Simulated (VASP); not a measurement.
# Density of states by layer: Ta(111)

A slab of 11 layers with Ta(111) faces, not relaxed. A PBE calculation by VASP (a plane-wave cutoff of 350 eV and 6 × 6 × 1 k-points). The map gives each layer's density of states an atom. Energies come in steps of 0.2 eV.

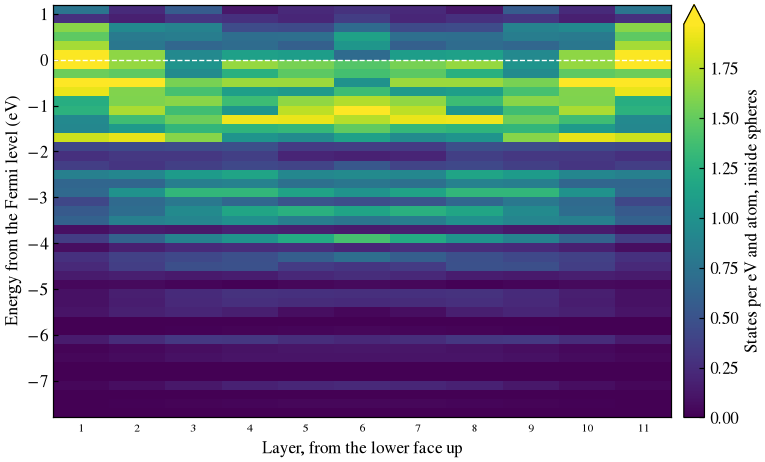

On average between 0 and 1 eV the outermost layers have 1.4 states per eV and atom, the middle layer 0.78. Between −4 and −2 eV the outermost layers have 0.48 states per eV and atom on average, the middle layer 0.73. Spin–orbit coupling is left out.

Measured cost: 98 s on 4 MPI ranks of Intel Xeon Platinum 8488C (Sapphire Rapids), shared host (VASP, SCF, PBE, Ta, 11 atoms, k-mesh 6×6×1, cutoff 350 eV).
